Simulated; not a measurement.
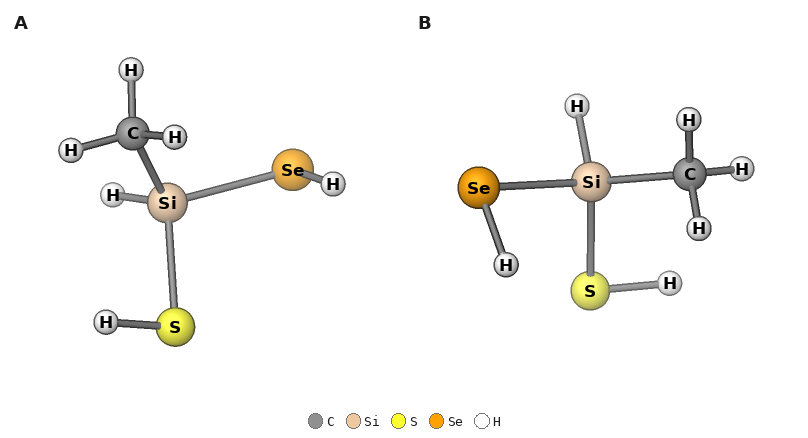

Atoms fade into the background with distance from the viewer. The geometry was computed by an optimisation with PBE-D4/def2-SVP. No frequency run is at hand to confirm it as a minimum.

Question: Can A be turned into B by a rotation alone?

Answer: No. They are enantiomers, mirror images that no rotation superimposes: A is C[Si@H](S)[SeH] (R), B is C[Si@@H](S)[SeH] (S). Their energies are equal.

Time and hardware: the run behind this (10 atoms in its input) took 13 s (wall time) on 4 threads of Arm Neoverse V1. The host was shared with other jobs. The program was a development build.
